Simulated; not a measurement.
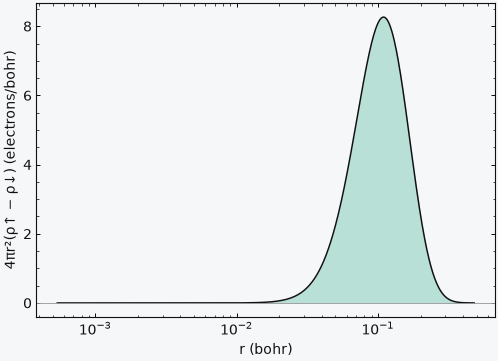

The neptunium ion Np⁶⁶⁺; electrons: [Ar] 3d9 (high spin). Computed with the in-house radial solver: scalar-relativistic Kohn-Sham, LDA (Slater exchange, Perdew-Zunger correlation), spin-polarised, spherical densities, finite nucleus.

The plot shows the radial spin density.

> Read the plot.

The curve integrates to 1 unpaired electron, held by 3d (+1). Its largest value, 8.26 electrons/bohr, lies near r = 0.11 bohr. Regions of the opposite sign are negligible.

Time and hardware: the run behind this took 0.17 s of wall time on one thread (processor not recorded).
